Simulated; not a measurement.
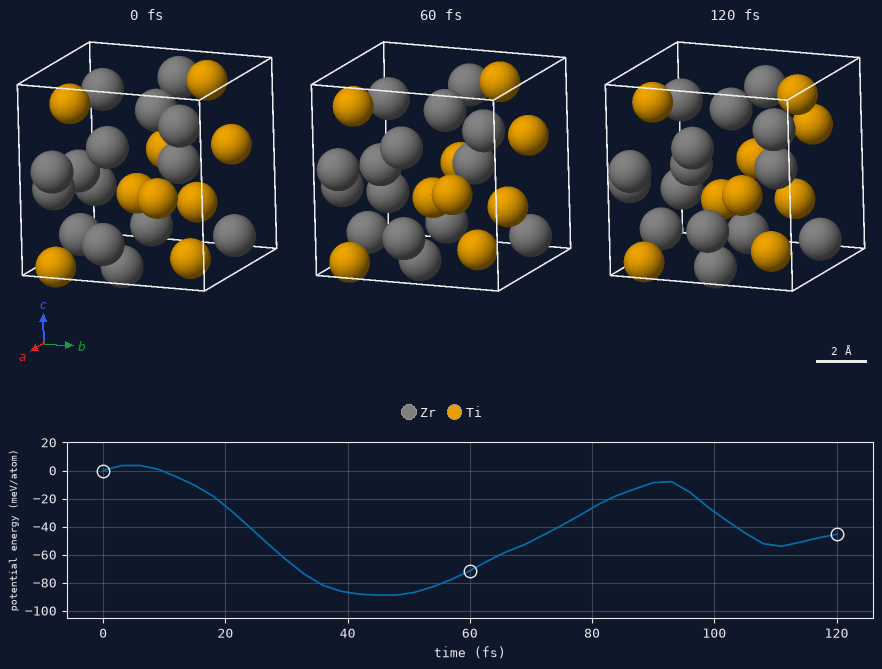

Molecular dynamics of an amorphous cell of composition Zr$_{5}$Ti$_{3}$ (24 atoms in the cell), 120 fs long. It starts from the last geometry of an earlier run, with fresh velocities. Frames and the history of the run. Style: spheres-only. Shown: the simulation cell, slightly off an axis.

Method: DFT PBE, scalar-relativistic, plane waves, PAW. Set-up: plane-wave cutoff 420 eV; k-point mesh 1 × 1 × 1; Fermi-Dirac smearing 0.185 eV; set temperature 2150 K; time step 3 fs.

Question: What do the frames and curves show?

Answer: Root-mean-square distances from the starting positions over the second half, with the common drift of all atoms taken out: Ti 0.60 Å, Zr 0.46 Å. The run lasts only 120 fs, too short to tell vibration from diffusion. The mean temperature in the second half is 2513 K (standard deviation 217 K). The potential energy in the second half lies on average 38.5 meV per atom below the first frame. The mean pressure there is 5.2 GPa.

Limits of the set-up: the k-point mesh may be coarse for a cell with partly filled bands; the periodic images lie only 7.9 Å apart, so the values are limited by the cell's size.

Time and hardware: the PBE dynamics run behind this (24 atoms in its input) took 5.3 min (wall time) on 2 threads of Arm Neoverse V1, with a peak memory of 0.85 GiB. The command was `dft run input.yaml --threads 2 --pin off --max-ram 5120MiB --backend cpu --events-out ev --progress --plain --runs-dir out`. The host was shared, so the time is rough. The program was a development build.
